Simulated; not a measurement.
Nudged elastic band, with input and output: CH3ClF2Ti

- system: CH3ClF2Ti
- method: RKS BLYP-D4/def2-SVP

One setting was made poor on purpose. It belongs to a series of runs on one base structure; here: band between the two ends. Figures and captions count atoms from 1; the log counts them from 0 in places.

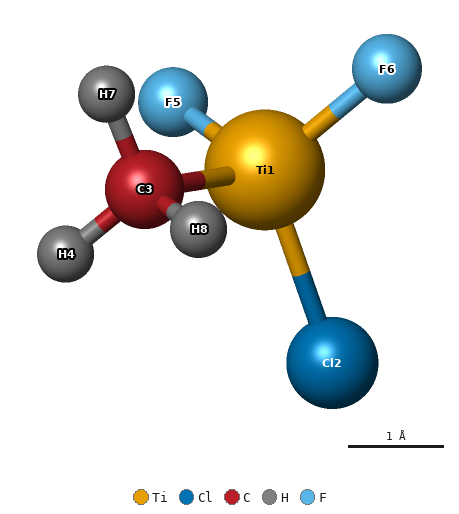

**Figure 1.** The starting structure (ball-and-stick view, seen at a tilt; atoms are numbered from 1 in the order of the input). Sticks mark near contacts. Bond lengths as drawn: Cl–Ti 2.21 Å, C–H 1.11 Å, C–Ti 2.06 Å and F–Ti 1.75 Å.

## Summary

```json
{"quantity": "outcome", "value": "converged"}
{"quantity": "highest image above the start", "value": "0.039 eV"}
{"quantity": "highest image above the end", "value": "0.039 eV"}
{"quantity": "hardware", "value": "2 threads of Intel Xeon (Sapphire Rapids), 16 GiB of memory available, shared host"}
{"quantity": "wall time", "value": "23 s (CPU time 45 s)"}
{"quantity": "peak memory", "value": "0.19 GiB"}
```

## Remarks

A deliberately poor setting: few images. Whether the highest image is a saddle point, and of what order, was not checked.

## Input
```yaml
crystal:
  periodic: [false, false, false]
  atoms:
    - { symbol: Ti, position_ang: [0.088015, 0.52228, 0.811089] }
    - { symbol: Cl, position_ang: [2.041204, -0.120153, 1.614304] }
    - { symbol: C, position_ang: [-0.194979, -0.540302, -0.930097] }
    - { symbol: H, position_ang: [0.63927, -0.319171, -1.627585] }
    - { symbol: F, position_ang: [0.05932, 2.213329, 0.349515] }
    - { symbol: F, position_ang: [-1.254097, 0.096214, 1.855407] }
    - { symbol: H, position_ang: [-1.161611, -0.228038, -1.379753] }
    - { symbol: H, position_ang: [-0.217024, -1.624058, -0.692878] }
basis:
  gaussian: { orbitals: def2-SVP }
hamiltonian:
  xc: blyp
  dispersion: d4
neb:
  order_check: false
  images: 1
  f_tol: 0.03
  max_iterations: 60
  climbing: false
  final_atoms:
    - { symbol: Ti, position_ang: [0.07674484, 0.4974913, 0.82965764] }
    - { symbol: Cl, position_ang: [2.23778897, 0.3944727, 1.26630585] }
    - { symbol: C, position_ang: [-0.19343142, -0.53851429, -0.92921203] }
    - { symbol: H, position_ang: [0.14466578, -1.58677254, -0.78647853] }
    - { symbol: F, position_ang: [-0.48538136, 2.1276359, 0.51412595] }
    - { symbol: F, position_ang: [-0.90695231, -0.32617709, 2.02414451] }
    - { symbol: H, position_ang: [0.40106737, -0.05088508, -1.73065895] }
    - { symbol: H, position_ang: [-1.27440386, -0.5171499, -1.18788246] }
  initial_path:
    images:
      - { positions_ang: [[0.088015, 0.52228, 0.811089], [2.041204, -0.120153, 1.614304], [-0.194979, -0.540302, -0.930097], [0.63927, -0.319171, -1.627585], [0.05932, 2.213329, 0.349515], [-1.254097, 0.096214, 1.855407], [-1.161611, -0.228038, -1.379753], [-0.217024, -1.624058, -0.692878]] }
      - { positions_ang: [[-0.41537033, 0.72546347, 0.80267888], [2.30122437, -0.22776643, 0.69685252], [-0.32942658, -0.47418512, -0.78913654], [1.0050516, -0.62548166, -0.43313455], [-0.28525872, 2.30069196, 0.20540185], [-1.07233768, -0.2076853, 2.04692087], [-0.38260942, -0.0402996, -1.79120921], [-0.82117525, -1.45063632, -0.73837182]] }
      - { positions_ang: [[0.07674484, 0.4974913, 0.82965764], [2.23778897, 0.3944727, 1.26630585], [-0.19343142, -0.53851429, -0.92921203], [0.14466578, -1.58677254, -0.78647853], [-0.48538136, 2.1276359, 0.51412595], [-0.90695231, -0.32617709, 2.02414451], [0.40106737, -0.05088508, -1.73065895], [-1.27440386, -0.5171499, -1.18788246]] }
```

Run as:
```bash
dft run input.yaml --threads 2 --pin off --max-ram 3072MiB --backend cpu --events-out ev --progress --plain --runs-dir out
```

## The program's output
```
Engine: dft, x86_64-unknown-linux-gnu
Functional definition: BLYP
  parameter beta = 0.0042
  parameter a = 0.04918
  parameter b = 0.132
  parameter c = 0.2533
  parameter d = 0.349
  exchange = b88_x(beta = beta)
  correlation = lyp_c(a = a, b = b, c = c, d = d)
1203 factors; their error is unknown
mean field evaluation 1: about -42138.5150 eV, gradient 7.8e1 eV
mean field evaluation 2: about -41790.2011 eV, gradient 4.2e2 eV
mean field evaluation 4: about -42142.1484 eV, gradient 6.8e1 eV
mean field evaluation 8: about -42151.5374 eV, gradient 5.9e-1 eV
mean field evaluation 16: about -42151.4906 eV, gradient 9.0e-4 eV
mean field -42151.49055645 eV, -1549.0387066430 hartree, gradient 2.7e-5 eV, S^2 0.000000; 0 other end points of the search recorded, 0 dependent functions left out
the calculation of the forces begins
reference -42151.49101770 eV, -1549.0387235936 hartree; 33, 33 occupied and 73, 73 virtual orbitals, 1203 factors
1203 factors; their error is unknown
mean field evaluation 32: about -42151.4904 eV, gradient 1.5e-2 eV
mean field -42151.49035360 eV, -1549.0386991886 hartree, gradient 2.7e-5 eV, S^2 0.000000; 0 other end points of the search recorded, 0 dependent functions left out
[... from here on the field's lines of each further geometry are left out, up to the last ...]
NEB iter   1: max|band force component| = 3.638e0 eV/Å  barrier→ = 2.9915 eV  barrier← = 2.9916 eV  Δτ_max = 0.1935 Å  (109 SCF iters)
NEB iter   2: max|band force component| = 2.659e0 eV/Å  barrier→ = 2.0645 eV  barrier← = 2.0646 eV  Δτ_max = 0.1970 Å  (38 SCF iters)
NEB iter   3: max|band force component| = 1.285e0 eV/Å  barrier→ = 1.1192 eV  barrier← = 1.1193 eV  Δτ_max = 0.2000 Å  (38 SCF iters)
NEB iter   4: max|band force component| = 2.261e0 eV/Å  barrier→ = 0.8207 eV  barrier← = 0.8208 eV  Δτ_max = 0.0994 Å  (39 SCF iters)
NEB iter   5: max|band force component| = 9.958e-1 eV/Å  barrier→ = 0.5472 eV  barrier← = 0.5472 eV  Δτ_max = 0.1921 Å  (38 SCF iters)
NEB iter   6: max|band force component| = 8.477e-1 eV/Å  barrier→ = 0.3058 eV  barrier← = 0.3059 eV  Δτ_max = 0.1974 Å  (39 SCF iters)
NEB iter   7: max|band force component| = 3.637e-1 eV/Å  barrier→ = 0.1474 eV  barrier← = 0.1475 eV  Δτ_max = 0.1963 Å  (38 SCF iters)
NEB iter   8: max|band force component| = 2.222e-1 eV/Å  barrier→ = 0.0592 eV  barrier← = 0.0593 eV  Δτ_max = 0.1259 Å  (39 SCF iters)
NEB iter   9: max|band force component| = 2.720e-1 eV/Å  barrier→ = 0.0435 eV  barrier← = 0.0436 eV  Δτ_max = 0.0219 Å  (32 SCF iters)
NEB iter  10: max|band force component| = 8.435e-2 eV/Å  barrier→ = 0.0401 eV  barrier← = 0.0402 eV  Δτ_max = 0.0174 Å  (33 SCF iters)
NEB iter  11: max|band force component| = 5.673e-2 eV/Å  barrier→ = 0.0392 eV  barrier← = 0.0393 eV  Δτ_max = 0.0061 Å  (34 SCF iters)
the calculation of the forces begins
reference -42151.45356430 eV, -1549.0373472066 hartree; 33, 33 occupied and 73, 73 virtual orbitals, 1203 factors
1203 factors; their error is unknown
mean field -42151.45310504 eV, -1549.0373303290 hartree, gradient 1.9e-5 eV, S^2 0.000000; 1 other end points of the search recorded, 0 dependent functions left out
the calculation of the forces begins
reference -42151.45356430 eV, -1549.0373472066 hartree; 33, 33 occupied and 73, 73 virtual orbitals, 1203 factors
NEB iter  12: max|band force component| = 1.076e-2 eV/Å  barrier→ = 0.0389 eV  barrier← = 0.0390 eV  Δτ_max = 0.0000 Å  (66 SCF iters)
```

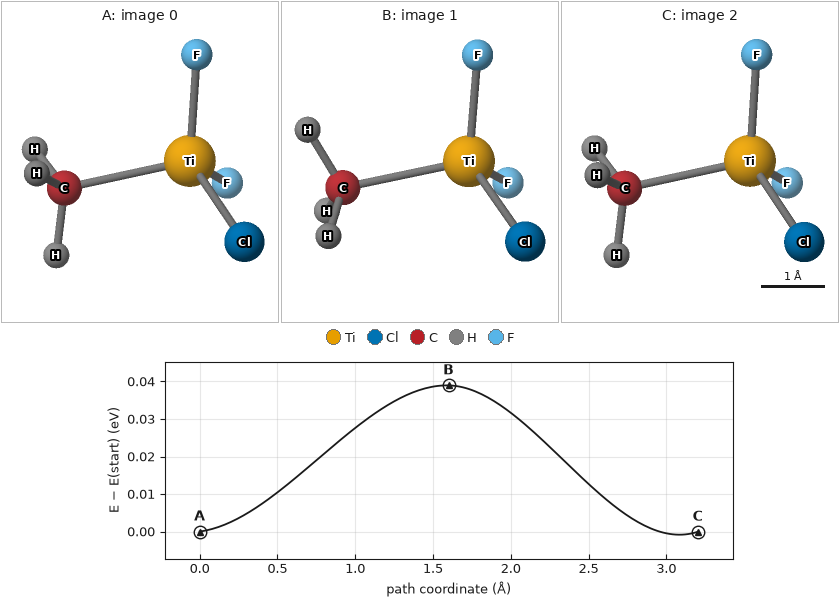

**Figure 2.** Images of the last band (counted from 0; ball-and-stick, seen at a tilt) above the energy along the path; the line is a cubic interpolation that uses the forces. The highest image is number 1, 0.039 eV above the start and 0.039 eV above the end; start and end have the same energy. The path is 3.20 Å long. The band converged in 12 iterations.

```
Total energy: -42151.81739476 eV, -1549.0507177295 hartree
Atom 0 at     0.094242     0.549574     0.785582 Å, force    -0.010769     0.005432     0.002708 eV/Å
Atom 1 at     2.210276     0.319945     1.374889 Å, force     0.000886     0.000088     0.000098 eV/Å
Atom 2 at    -0.210024    -0.602528    -0.906779 Å, force    -0.004712     0.007563     0.007916 eV/Å
Atom 3 at     0.738479    -1.110370    -1.175028 Å, force     0.005726    -0.005787    -0.004178 eV/Å
Atom 4 at    -0.295824     2.199178     0.338775 Å, force     0.001689    -0.010630     0.003356 eV/Å
Atom 5 at    -1.005550    -0.062340     2.005826 Å, force     0.006909     0.004339    -0.007533 eV/Å
Atom 6 at    -0.534898     0.060841    -1.734896 Å, force     0.000164    -0.001374    -0.000622 eV/Å
Atom 7 at    -0.996604    -1.354198    -0.688367 Å, force     0.000107     0.000368    -0.001744 eV/Å
Dipole moment:    -0.064997    -0.146630    -0.226554 e Å
this run last wrote the band of iteration 12 to [file]
```

## The last band as extended XYZ (Å, eV, eV/Å)
```
8
Properties=species:S:1:pos:R:3:forces:R:3 image=0 energy=-42151.85588
Ti    0.0880    0.5223    0.8111   -0.0066   0.0132   0.0163
Cl    2.0412   -0.1202    1.6143   -0.0013  -0.0042  -0.0078
C    -0.1950   -0.5403   -0.9301   -0.0003   0.0055   0.0059
H     0.6393   -0.3192   -1.6276    0.0052   0.0023  -0.0062
F     0.0593    2.2133    0.3495   -0.0010  -0.0099  -0.0005
F    -1.2541    0.0962    1.8554    0.0039   0.0026  -0.0099
H    -1.1616   -0.2280   -1.3798   -0.0010  -0.0005   0.0005
H    -0.2170   -1.6241   -0.6929    0.0011  -0.0090   0.0016
8
Properties=species:S:1:pos:R:3:forces:R:3 image=1 energy=-42151.81694
Ti    0.0942    0.5496    0.7856   -0.0108   0.0054   0.0027
Cl    2.2103    0.3199    1.3749    0.0009   0.0001   0.0001
C    -0.2100   -0.6025   -0.9068   -0.0047   0.0076   0.0079
H     0.7385   -1.1104   -1.1750    0.0057  -0.0058  -0.0042
F    -0.2958    2.1992    0.3388    0.0017  -0.0106   0.0034
F    -1.0055   -0.0623    2.0058    0.0069   0.0043  -0.0075
H    -0.5349    0.0608   -1.7349    0.0002  -0.0014  -0.0006
H    -0.9966   -1.3542   -0.6884    0.0001   0.0004  -0.0017
8
Properties=species:S:1:pos:R:3:forces:R:3 image=2 energy=-42151.85595
Ti    0.0767    0.4975    0.8297   -0.0041   0.0009   0.0009
Cl    2.2378    0.3945    1.2663    0.0033   0.0003   0.0006
C    -0.1934   -0.5385   -0.9292   -0.0038  -0.0094  -0.0158
H     0.1447   -1.5868   -0.7865   -0.0078   0.0217  -0.0050
F    -0.4854    2.1276    0.5141    0.0004  -0.0016   0.0008
F    -0.9070   -0.3262    2.0241    0.0007   0.0012  -0.0010
H     0.4011   -0.0509   -1.7307   -0.0132  -0.0119   0.0157
H    -1.2744   -0.5171   -1.1879    0.0245  -0.0013   0.0037
```
